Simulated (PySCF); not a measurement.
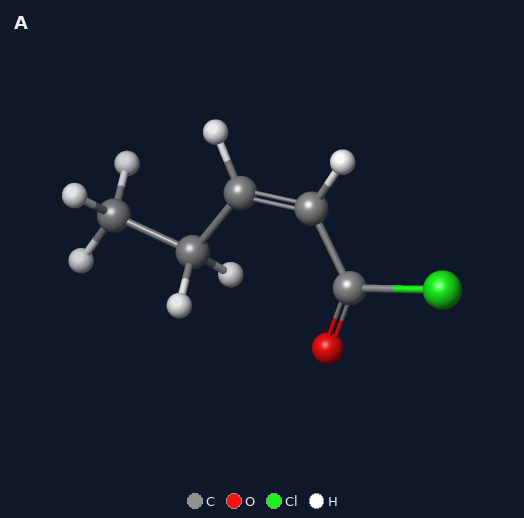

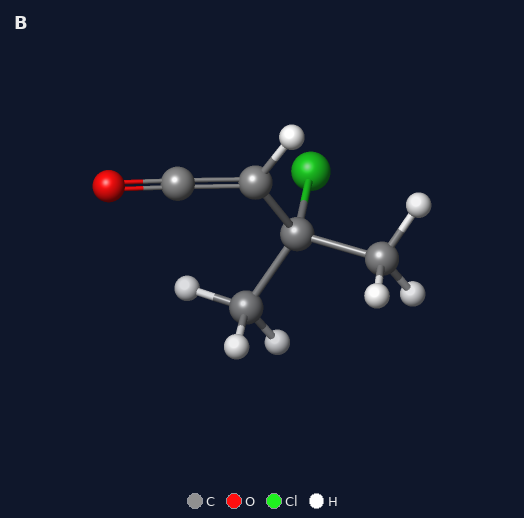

2 stationary structures of one formula. Geometries: GFN2-xTB. Electronic energies: PBE0/def2-SVPD (PySCF 2.14.0), without zero-point energy. No frequency run is at hand to confirm each as a minimum. Each is one conformer, not always the lowest.

### How are they related?

They are constitutional isomers of C5H7ClO: A `CC/C=C\C(=O)Cl`, B `CC(C)(Cl)C=C=O`.

### Rank them by energy, lowest first.

A is lowest; B lies 37.7 kJ/mol above it.

Of two timed runs behind this (TDDFT PBE0/def2-SVPD; inputs of 14 atoms), the shorter took 33 s of wall time and the longer 63 s, on one thread of Arm Neoverse N1 or Arm Neoverse V1. The hosts were shared, so the times are rough.
